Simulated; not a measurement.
# BeMoS3 (built on the sites of a database entry of BaMoO3): following an unstable mode

Which phase does BeMoS3 (built on the sites of a database entry of BaMoO3) fall into along its unstable mode, and how much energy does it gain?

Program: an electronic-structure code. Level of theory: DFT PBEsol, scalar-relativistic, plane waves, PAW. Results are calculated unless marked as measured.

The structure was built from a prototype and need not be the compound's stable phase.

### Step 1. Set-up

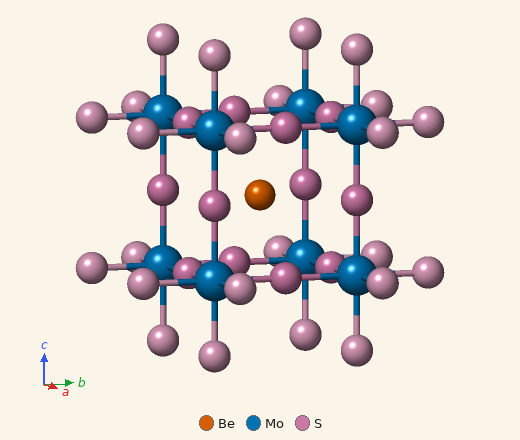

The starting structure, seen slightly off an axis (beryllium orange, molybdenum blue, sulfur pink). Some periodic images of atoms are drawn too.

### Step 2. Phonons on a q mesh

The cell comes from relaxations at this level that are not shown. Stability and thermal properties need the whole zone. Linear response on a 2×2×2 q mesh gives force constants as far as a supercell of that size would.

The input, input.yaml:

```yaml
crystal:
  lattice:
    - [4.6206887221, 0.0, 0.0]
    - [0.0, 4.6206887221, 0.0]
    - [0.0, 0.0, 4.6206887221]
  atoms:
    - { symbol: Be, position: [0.5, 0.5, 0.5] }
    - { symbol: Mo, position: [0.0, 0.0, 0.0] }
    - { symbol: S, position: [0.0, 0.5, 0.0] }
    - { symbol: S, position: [0.0, 0.0, 0.5] }
    - { symbol: S, position: [0.5, 0.0, 0.0] }
kpoints:
  mp_grid: { grid: [6, 6, 6] }
hamiltonian:
  xc: pbesol
scf:
  occupations: { method: methfessel_paxton, width: 0.15 }
output:
  eigenvalues: true
phonons:
  method: dfpt
  qmesh: [2, 2, 2]
  temperatures: { t_max: 1000, t_step: 50 }
  qpath:
    path:
      - [[0.0, 0.0, 0.0], [0.0, 0.5, 0.0], [0.5, 0.5, 0.0], [0.0, 0.0, 0.0], [0.5, 0.5, 0.5], [0.0, 0.5, 0.0]]
      - [[0.5, 0.5, 0.5], [0.5, 0.5, 0.0]]
    npoints: 10
```

On the command line:

```console
> dft run input.yaml --threads 8 --pin off --max-ram 14336MiB --backend cpu --events-out ev --progress --plain --runs-dir out
```

Numbers of over 12 decimals in the logs are rounded to 6 here.

What it wrote:

```text
Engine: dft, x86_64-unknown-linux-gnu
Pseudopotentials: kind: paw
Pseudopotential: Be, paw, valence charge 2, recommended cutoff 420 eV (normal), Be.paw
Pseudopotential: Mo, paw, valence charge 14, recommended cutoff 420 eV (normal), Mo.paw
Pseudopotential: S, paw, valence charge 6, recommended cutoff 420 eV (normal), S.paw
Functional definition: PBEsol
  exchange = pbesol_x
  correlation = pbesol_c
Crystal: 5 atoms, lattice volume = 98.655 Å³
Basis set: ecut = 420 eV, 1935 PW (Γ), exchange–correlation on 64×64×64 points (8 copies of the dense FFT grid, shifted against one another)
Bands: 22, of which v1, the nominal top of the filled ones, is band 17 counted from 1 (16 counted from 0)
Symmetry: 48 space group operations
k-points: 20 of 216
Non-local potential: Be, projectors of the file, l = 0: 2, l = 1: 2, l = 2: 1
Non-local potential: Mo, projectors of the file, l = 0: 3, l = 1: 2, l = 2: 2, l = 3: 1
Non-local potential: S, projectors of the file, l = 0: 2, l = 1: 2, l = 2: 2
PAW form: soft (Blöchl's): semilocal exchange-correlation on the pseudo side does not see the compensation charge
PAW frozen core: Be, regenerated for the run's functional, and the local potential with it (the file was generated under x = pbe(κ = 0.804, μ = 0.219515), c = pbe(β = 0.066725))
PAW frozen core: Mo, regenerated for the run's functional, and the local potential with it (the file was generated under x = pbe(κ = 0.804, μ = 0.219515), c = pbe(β = 0.066725))
PAW frozen core: S, regenerated for the run's functional, and the local potential with it (the file was generated under x = pbe(κ = 0.804, μ = 0.219515), c = pbe(β = 0.066725))
PAW one-centre angular grid: Be, 110 points (default); XC on 64 Gauss nodes
PAW one-centre angular grid: Mo, 590 points (default); XC on 64 Gauss nodes
PAW one-centre angular grid: S, 110 points (default); XC on 64 Gauss nodes
Initial density: superposition of atomic densities (neutral atoms: chi_scale 0, normalization atom), corrected by the library's trained network
Initial wavefunctions: pseudopotential atomic-orbital guess
Functional: x = pbesol(κ = 0.804, μ = 0.123457), c = pbesol(β = 0.046)
SCF iter   1: F=—  HF=-7640.298257 eV  |F-HF|=—  |Δ(HF+E_count)|=         —  Δρ=4.25e-3  dr2=4.48e-2  ethr=1.77e-3  ⟨swp⟩=6.8  Hψ=4775  notcnv=0
automatic band count: the SCF goes on with 27 bands, as 22 were too few: they end inside the smearing window of the response
preconditioner: auto → Kerker (q_TF=auto, 2.284 Å⁻¹)  [metal: Δε(μ)=0.025 eV  Ē_g=9.166 eV  σ=0.150 eV  W_gap=0.14  n_scr=18 (ndim 8)  ℏωp=19.1 eV  f_vac=0.000  D(μ)=5.06/eV (n_scr^D=56)]
SCF iter   2: F=—  HF=-7640.293946 eV  |F-HF|=—  |Δ(HF+E_count)|=   4.31e-3  S|Δr|=    0.00e0  Δρ=2.79e-3  dr2=2.20e-2  ethr=1.32e-4  ⟨swp⟩=1.0  Hψ=700  notcnv=0
preconditioner: auto → Resta (q_TF=auto, 2.284 Å⁻¹)  ε∞=5.3  [insulator: Δε(μ)=0.163 eV  Ē_g=9.156 eV  σ=0.150 eV  W_gap=0.55  n_scr=18 (ndim 8)  ℏωp=19.1 eV  f_vac=0.000  D(μ)=5.13/eV (n_scr^D=56)  ε∞_Penn≈5.3]
SCF iter   3: F=—  HF=-7640.290170 eV  |F-HF|=—  |Δ(HF+E_count)|=   3.78e-3  S|Δr|=    0.00e0  Δρ=5.94e-4  dr2=4.37e-4  ethr=6.46e-5  ⟨swp⟩=1.4  Hψ=503  notcnv=0
SCF iter   4: F=—  HF=-7640.290096 eV  |F-HF|=—  |Δ(HF+E_count)|=   7.39e-5  S|Δr|=    0.00e0  Δρ=2.13e-4  dr2=7.40e-5  ethr=1.29e-6  ⟨swp⟩=2.4  Hψ=687  notcnv=0
SCF iter   5: F=—  HF=-7640.290083 eV  |F-HF|=—  |Δ(HF+E_count)|=   1.26e-5  S|Δr|=    0.00e0  Δρ=3.50e-5  dr2=1.81e-6  ethr=2.18e-7  ⟨swp⟩=1.6  Hψ=506  notcnv=0
SCF iter   6: F=—  HF=-7640.290082 eV  |F-HF|=—  |Δ(HF+E_count)|=   1.39e-6  S|Δr|=    0.00e0  Δρ=6.23e-6  dr2=2.64e-8  ethr=5.32e-9  ⟨swp⟩=2.6  Hψ=756  notcnv=0
SCF iter   7: F=—  HF=-7640.290082 eV  |F-HF|=—  |Δ(HF+E_count)|=   3.77e-9  S|Δr|=    0.00e0  Δρ=1.60e-6  dr2=4.12e-9  ethr=7.78e-11  ⟨swp⟩=2.5  Hψ=807  notcnv=0
SCF iter   8: F=—  HF=-7640.290082 eV  |F-HF|=—  |Δ(HF+E_count)|=  6.46e-11  S|Δr|=    0.00e0  Δρ=4.60e-7  dr2=2.95e-10  ethr=1.21e-11  ⟨swp⟩=1.2  Hψ=537  notcnv=0
SCF iter   9: F=-7640.290082 eV  HF=-7640.290082 eV  |F-HF|=3.64e-12  |Δ(HF+E_count)|=  4.55e-11  S|Δr|=    0.00e0  Δρ=3.94e-8  dr2=1.57e-12  ethr=1.00e-12  ⟨swp⟩=8.3  Hψ=2876  notcnv=0
SCF 1 converged in 9 iterations: F = -7640.290082 eV  dr2 = 1.57e-12
  greatest PAW one-centre occupation: 0.999 electrons in one spin orbital (limit 2), on the Mo atom at site 1 (counted from 0), in its partial waves of l = 0
Initial density: read from a saved state, or passed on in memory by an earlier SCF of this step, an earlier step, the calling program or the single point that the run made first
iter 1 solved again at ethr=2.18e-7 eV; its pass at ethr=3.10e-3 eV (dr2=7.41e-5 eV) is discarded
SCF iter   1: F=—  HF=-7640.290078 eV  |F-HF|=—  |Δ(HF+E_count)|=         —  Δρ=7.88e-7  dr2=8.85e-10  ethr=2.18e-7  ⟨swp⟩=3.0  Hψ=3317  notcnv=0
eigensolver tolerance schedule: the retry pair's looser diagonalisation over-reported the residual by 83698.06 of it (diagonalisation noise at an unbounded share of the residual, at the tolerance the schedule requests for it); recorded, not acted on — ethr = c·dr2/N_el stays at c = 1.0e-1
preconditioner: auto → Resta (q_TF=auto, 2.284 Å⁻¹)  ε∞=8.4  [insulator: Δε(μ)=0.137 eV  Ē_g=7.028 eV  σ=0.150 eV  W_gap=0.52  n_scr=18 (ndim 8)  ℏωp=19.1 eV  f_vac=0.000  D(μ)=5.22/eV (n_scr^D=56)  ε∞_Penn≈8.4]
SCF iter   2: F=—  HF=-7640.290082 eV  |F-HF|=—  |Δ(HF+E_count)|=   3.49e-6  S|Δr|=    0.00e0  Δρ=4.11e-7  dr2=2.83e-10  ethr=2.60e-12  ⟨swp⟩=3.5  Hψ=1138  notcnv=0
SCF iter   3: F=—  HF=-7640.290082 eV  |F-HF|=—  |Δ(HF+E_count)|=  2.00e-11  S|Δr|=    0.00e0  Δρ=2.64e-7  dr2=1.11e-10  ethr=1.00e-12  ⟨swp⟩=1.0  Hψ=440  notcnv=0
SCF iter   4: F=—  HF=-7640.290082 eV  |F-HF|=—  |Δ(HF+E_count)|=  6.37e-12  S|Δr|=    0.00e0  Δρ=1.00e-7  dr2=1.29e-11  ethr=1.00e-12  ⟨swp⟩=1.0  Hψ=440  notcnv=0
SCF iter   5: F=-7640.290082 eV  HF=-7640.290082 eV  |F-HF|=1.82e-12  |Δ(HF+E_count)|=  2.73e-12  S|Δr|=    0.00e0  Δρ=1.34e-8  dr2=3.13e-13  ethr=1.00e-12  ⟨swp⟩=2.7  Hψ=895  notcnv=0
SCF 2 converged in 5 iterations: F = -7640.290082 eV  dr2 = 3.13e-13
phonons: the bands overlap, so this run is a metal and interpolates without the dipole-dipole term. If the crystal is really an insulator or semiconductor, its LO-TO splitting is missing
NSCF: frozen V_eff on 20 k-points
NSCF: frozen V_eff on 64 k-points
DFPT response loops at q = (0, 0, 0) (fractional): preconditioner auto → Kerker (q_TF=auto, 2.284 Å⁻¹) (partly filled bands, converged f_vac=0.000); β = 1.00, the filter's whole step (`scf.mixing.beta` (0.50) is not read by the response loops under this deck's `scf.mixing.preconditioner`; to damp them name `kerker` or `kerker_dos`, under which they read `scf.mixing.beta`, and type it under 1.00, their step now; both keys bind the ground state too); Broyden in place of MSR1
NSCF: frozen V_eff on 128 k-points
DFPT response loops at q = (0, 0, -0.5) (fractional): mixed as the last ones told, above
NSCF: frozen V_eff on 128 k-points
DFPT response loops at q = (0, -0.5, -0.5) (fractional): mixed as the last ones told, above
NSCF: frozen V_eff on 128 k-points
DFPT response loops at q = (-0.5, -0.5, -0.5) (fractional): mixed as the last ones told, above
SCF converged after 9 iterations
Stability not checked: this state was not tested for a lower state beside it, because cold or Methfessel-Paxton smearing, or corrected tetrahedra, fill the levels in a way that the test cannot read (fill_not_monotonic; see scf.lower_state_search)
Free energy (F): -7640.290082 eV
Harris-Foulkes:  -7640.290082 eV  (|F-HF|=3.64e-12)
Internal energy: -7640.282163 eV  (E = F + TS)
E sigma→0 (E₀):  -7640.288102 eV
Entropy (-TS):   -0.007919 eV (-1.584 meV/atom)
Fermi energy:    7.026543 eV
--- Per-component energies (eV) ---
  E_band       = -237.076610
  E_kinetic    = 773.316236
  E_local      = -2304.886824  (includes V_loc(G=0)·N_el)
  E_nonlocal   = 235.273143
  E_hartree    = 862.695149
  E_xc         = -485.659378
  E_vxc        = -505.349863  (∫ρ·V_xc dr)
  E_paw        = -4953.038154  (= ΣΔE_a)
  E_vpaw       = -160.819622  (= ΣTr[D̂ρ^β])
  E_aug_tail   = 0.000037  (compensation charges beyond the density's cutoff)
  E_ewald      = -1768.387049
  E_core_change = 0.404679  (= ΣΔE_core)
  E_smearing   = -0.007919  (= −TS)
  E_closure    = 0.000000  (closes the sum)
  Σ components = -7640.290082   (vs F -7640.290082, Δ=0.00e0)
--- Band table (eV; the first three rows and the last of 20) ---
  k-point 0: bands = [... 13 lower, 5.6641, 5.6641, 5.6641, 5.9219, 6.3097, 6.3097, 6.3097, 7.7624, ... 6 higher]
  k-point 1: bands = [... 13 lower, 5.3612, 5.4928, 6.0810, 6.0810, 6.6207, 6.9124, 6.9124, 7.7810, ... 6 higher]
  k-point 2: bands = [... 13 lower, 5.1893, 5.3862, 6.1796, 6.1796, 7.6349, 7.8081, 7.9547, 7.9547, ... 6 higher]
  k-point 19: bands = [... 13 lower, 5.6735, 7.2819, 7.2819, 7.2819, 8.2449, 8.2449, 8.2449, 12.3616, ... 6 higher]
--- Phonons (Γ-DFPT): 4 representative perturbations + reference (Σ response iterations 12) ---
  ASR residual: 1.424e-4 → 0.000e0 eV/Å²; symmetrization residual: 1.864e-6 eV/Å²
  ASR residual per site (eV/Å²): 1.42e-4 4.36e-5 2.90e-5 2.90e-5 2.90e-5
  Γ frequencies (cm⁻¹): -282.68 -282.68 -282.68 -113.42 -113.42 -113.42 -42.19 -42.19 -42.19 0.00 0.00 0.00 385.14 385.14 385.14
--- Phonons (arbitrary-q DFPT): 4 irreducible q on the 2×2×2 mesh ---
  q = [0.0000, 0.0000, 0.0000] (star 1, of the zone-centre solve; hermiticity 2.57e-7, symmetrization 1.11e-13): -282.68 -282.68 -282.68 -113.42 -113.42 -113.42 -42.19 -42.19 -42.19 -0.00 -0.00 0.00 385.14 385.14 385.14
  q = [0.0000, 0.0000, -0.5000] (star 3, 9 solved perturbations in 504 linear systems a pass and spin channel, the states on 64 of 216 k-point pairs; hermiticity 3.95e-7, symmetrization 5.55e-8): -247.61 -247.61 -226.40 -152.97 -152.97 -117.84 -53.21 -53.21 63.03 104.84 121.45 121.45 366.72 366.72 453.43
  q = [0.0000, -0.5000, -0.5000] (star 3, 9 solved perturbations in 504 linear systems a pass and spin channel, the states on 64 of 216 k-point pairs; hermiticity 1.51e-7, symmetrization 2.62e-8): -291.07 -291.07 -242.47 -199.47 -81.63 66.05 66.05 70.29 70.29 154.40 154.40 193.65 341.36 345.14 489.53
  q = [-0.5000, -0.5000, -0.5000] (star 1, 4 solved perturbations in 184 linear systems a pass and spin channel, the states on 64 of 216 k-point pairs; hermiticity 2.86e-8, symmetrization 1.73e-8): -264.13 -264.13 -264.13 -201.97 -201.97 -201.97 86.88 86.88 86.88 207.16 207.16 207.16 309.74 309.74 522.22
  sum rule: each row above includes the acoustic sum rule's correction from the zone centre's row sums; it moved no ω² by more than (2.07 cm⁻¹)²
  mesh force constants: q→R imaginary residual 5.58e-18; ASR residual 1.424e-4 → 0.000e0 eV/Å²; symmetrization residual 2.132e-14 eV/Å²
  interpolated dispersion: 62 rows × 15 modes
  density of states and harmonic sums: on the 14×14×14 q-mesh, interpolated from the force constants of a 2×2×2 supercell (no non-analytic term)
  largest difference from the sums on the solved wave vectors: F 3.10e-2 eV, S 4.13e-5 and C_V 1.03e-5 eV/K
  zero-point energy: 0.108106 eV/cell   skipped modes (ω ≤ 0): 843, of them read as no rigid motion or as one in doubt: 840 (7.004e0 modes/cell left out, lowest -291.07 cm⁻¹)   left out of the sums: 4.67e-1 of the cell's modes: C_V's classical limit lies that fraction below 3 k_B per atom; for a crystal, a wire or a layer, F and S can be off by more, and a phonons.interpolated_qmesh denser along its periods is the remedy for the sampling
```

Elapsed: 35 s, on 8 threads of Intel Xeon Platinum 8559C (Emerald Rapids), shared host; peak memory 0.89 GiB.

In the SCF lines HF is the Harris–Foulkes energy and dr2 the Hartree energy of the density residual, in eV; the loop may stop once dr2 is under the threshold and the program's other checks hold. Hψ counts applications of the Hamiltonian.

Numbers from this step:

| Property | Result |
| --- | --- |
| volume per atom | 19.73 Å³ |
| gap on the k-mesh | 0 eV |
| sum-rule residual before enforcement | 1.42e-4 eV/Å² |
| lowest frequency on the path | -291.1 cm⁻¹ |
| point group | m-3m |
| highest frequency on the path or at a solved wavevector | 522.2 cm⁻¹ |
| highest optical mode at the zone centre (no LO-TO term) | 385.1 cm⁻¹ |
| lowest optical zone-centre mode | -282.7 cm⁻¹ |
| lowest mode on the q mesh (acoustic modes at Γ apart) | -291.1 cm⁻¹ |

Frequencies (cm⁻¹) solved at each irreducible wavevector; negative means imaginary. Frequencies by wavevector, by row:

```
q in reciprocal lattice units  star  mode 1  mode 2  mode 3  mode 4  mode 13  mode 14  mode 15
                        0 0 0     1  -282.7  -282.7  -282.7  -113.4    385.1    385.1    385.1
                     0 0 -0.5     3  -247.6  -247.6  -226.4    -153    366.7    366.7    453.4
                  0 -0.5 -0.5     3  -291.1  -291.1  -242.5  -199.5    341.4    345.1    489.5
               -0.5 -0.5 -0.5     1  -264.1  -264.1  -264.1    -202    309.7    309.7    522.2
```

Interpolated from a 2×2×2 q mesh. Phonon branches along the path, in cm⁻¹:

```
    point  branch 1  branch 2  branch 3  branch 4  branch 12  branch 13  branch 14  branch 15
        Γ      -283      -283      -283      -113          0        385        385        385
        X      -248      -248      -226      -153        121        367        367        453
        M      -291      -291      -242      -200        194        341        345        490
        Γ      -283      -283      -283      -113          0        385        385        385
        R      -264      -264      -264      -202        207        310        310        522
        X      -248      -248      -226      -153        121        367        367        453
jump to R      -264      -264      -264      -202        207        310        310        522
        M      -291      -291      -242      -200        194        341        345        490
```

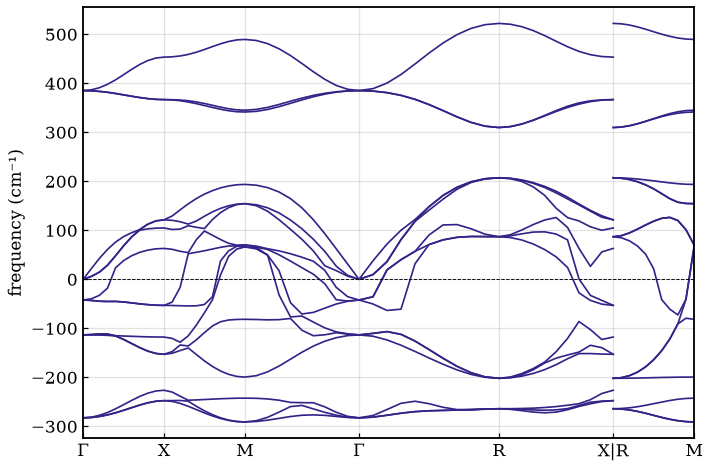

Phonon branches along the path.

Symmetry leaves 4 wavevectors to solve. The lowest mode among them, the acoustic zeros apart, lies at q = (0, -0.5, -0.5) and is imaginary, 291.1i cm⁻¹, so the energy falls along it.

### Step 3. The mode frozen in, largest atomic shift 0 Å

The mode followed lies at Γ with frequency 282.7i cm⁻¹ and is 3-fold degenerate, one of the unstable modes though not the softest. At small amplitude the distorted cell has space group no. 99 by a symmetry search on the positions. The undistorted cell that holds it gives the zero of energy on the same k mesh.

input.yaml, the sections that differ from step 2:

```yaml
output:
  forces: true
  stress: true
  eigenvalues: true
# crystal, kpoints, hamiltonian, scf: as in step 2
# phonons: removed
```

What it wrote:

```text
[...]
Crystal: 5 atoms, lattice volume = 98.655 Å³
Basis set: ecut = 420 eV, 1935 PW (Γ), exchange–correlation on 64×64×64 points (8 copies of the dense FFT grid, shifted against one another)
Bands: 22, of which v1, the nominal top of the filled ones, is band 17 counted from 1 (16 counted from 0)
Symmetry: 48 space group operations
[...]
k-points: 20 of 216
[...]
k-point 0: bands = [... 13 lower, 5.6642, 5.6642, 5.6642, 5.9219, 6.3097, 6.3097, 6.3097, 7.7625, ... 1 higher]
  k-point 1: bands = [... 13 lower, 5.3612, 5.4929, 6.0810, 6.0810, 6.6207, 6.9125, 6.9125, 7.7811, ... 1 higher]
  k-point 2: bands = [... 13 lower, 5.1893, 5.3862, 6.1796, 6.1796, 7.6349, 7.8082, 7.9547, 7.9547, ... 1 higher]
  k-point 19: bands = [... 13 lower, 5.6735, 7.2819, 7.2819, 7.2819, 8.2449, 8.2449, 8.2449, 12.3616, ... 1 higher]
[key lines of the parts left out:]
SCF converged after 6 iterations
Free energy (F): -7640.290082 eV
Fermi energy:    7.026590 eV
P = ⅓ Tr σ = 0.0067 GPa (0.067 kbar)
```

The job ended after 0.54 s (8 threads; peak memory 0.5 GiB; 2.3 s of CPU time).

This step gave:

- pressure: 0.006653 GPa
- energy from the undistorted cell: 0 meV/atom

The run ends at a pressure of 0.01 GPa.

### Step 4. The mode frozen in, largest atomic shift 0.6 Å

The atoms are moved along the unstable eigenvector, the largest shift by 0.6 Å, with the cell fixed.

input.yaml, the sections that differ from step 3:

```yaml
crystal:
  lattice:
    - [4.6206887221, 0.0, 0.0]
    - [0.0, 4.6206887221, 0.0]
    - [0.0, 0.0, 4.6206887221]
  atoms:
    - { symbol: Be, position: [0.5, 0.6298507725, 0.5] }
    - { symbol: Mo, position: [0.0, 0.0049800421, 0.0] }
    - { symbol: S, position: [0.0, 0.4939355086, 0.0] }
    - { symbol: S, position: [0.0, -0.0226707172, 0.5] }
    - { symbol: S, position: [0.5, -0.0226707172, 0.0] }
# kpoints, hamiltonian, scf, output: as in step 3
```

What it wrote:

```text
[...]
Crystal: 5 atoms, lattice volume = 98.655 Å³
Basis set: ecut = 420 eV, 1935 PW (Γ), exchange–correlation on 64×64×64 points (8 copies of the dense FFT grid, shifted against one another)
Bands: 22, of which v1, the nominal top of the filled ones, is band 17 counted from 1 (16 counted from 0)
Symmetry: 8 space group operations
[...]
k-points: 40 of 216 (time reversal used)
[...]
k-point 0: bands = [... 13 lower, 5.4990, 5.5767, 5.5767, 5.7857, 6.4477, 6.4477, 6.6947, 7.9306, ... 1 higher]
  k-point 1: bands = [... 13 lower, 5.2622, 5.3752, 5.8793, 6.3216, 6.6066, 6.8052, 7.1917, 7.9657, ... 1 higher]
  k-point 2: bands = [... 13 lower, 4.9860, 5.2869, 5.9726, 6.4317, 7.6972, 7.8056, 7.9180, 8.1876, ... 1 higher]
  k-point 39: bands = [... 13 lower, 5.9887, 7.1043, 7.2164, 7.2164, 8.2936, 8.3023, 8.3023, 12.1751, ... 1 higher]
[key lines of the parts left out:]
SCF converged after 7 iterations
Free energy (F): -7640.866795 eV
Fermi energy:    7.098451 eV
P = ⅓ Tr σ = 0.1369 GPa (1.369 kbar)
```

Run time: 0.98 s. Hardware: 8 threads; peak memory 0.48 GiB; 5.3 s of CPU time.

Numbers from this step:

| Quantity | Value |
| --- | --- |
| pressure | 0.1369 GPa |
| energy from the undistorted cell | -115.6 meV/atom |

The energy, extrapolated to zero smearing, is -115.60 meV/atom against the undistorted cell.

The run ends at a pressure of 0.14 GPa, with forces up to 1.5 eV/Å.

### Step 5. Energy along the mode, all amplitudes (two of the runs are shown above)

An imaginary frequency means negative curvature, so the energy should fall and then rise again as anharmonic terms take over.

Numbers from this step:

* depth at the lowest point sampled: 115.6 meV/atom
* largest atomic shift at that point: 0.6 Å

Energy from the parent against largest atomic shift:

```
largest atomic shift (Å)  energy from the parent (meV/atom)
                   0.000                                  0
                   0.040                             -0.526
                   0.080                              -2.10
                   0.140                              -6.45
                   0.220                              -16.0
                   0.320                              -33.8
                   0.450                              -66.6
                   0.600                               -116
```

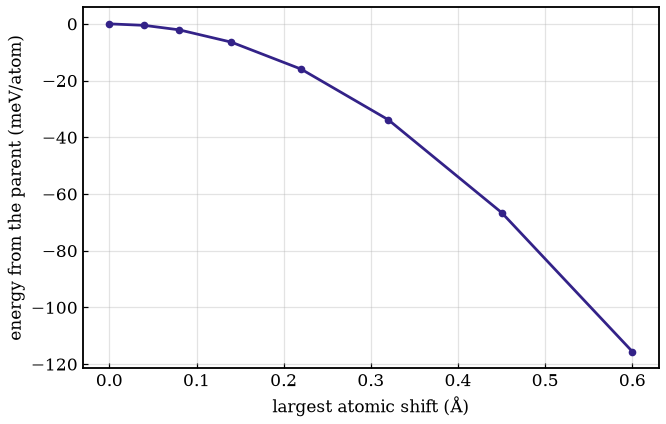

Energy from the parent, plotted against largest atomic shift.

Displacement at unit largest shift by atom:

```
atom  x (Å)  y (Å)  z (Å)  size
 Be1   0.00   1.00   0.00  1.00
 Mo2   0.00   0.04   0.00  0.04
  S3   0.00  -0.05   0.00  0.05
  S4   0.00  -0.17   0.00  0.17
  S5   0.00  -0.17   0.00  0.17
```

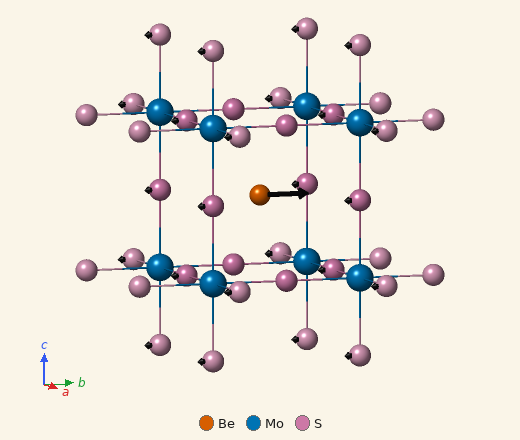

Displacement at unit largest shift as arrows, the longest 1 Å. Some periodic images of atoms are drawn too.

The lowest of the steps tried is the last one, at 0.6 Å, 116 meV/atom below the parent; the bottom of the well need not coincide with a step.

(Continued in part 2 of 3.)

[Logs are printed without paths, hosts, clocks, repeated set-up lines and the standing remarks that a program may print on its own settings, such as how far it seeks lower states.]

[Hosts, paths, dates, database ids (printed as entryN), source tags and the programs' standing remarks are cut or masked in the printed files.]
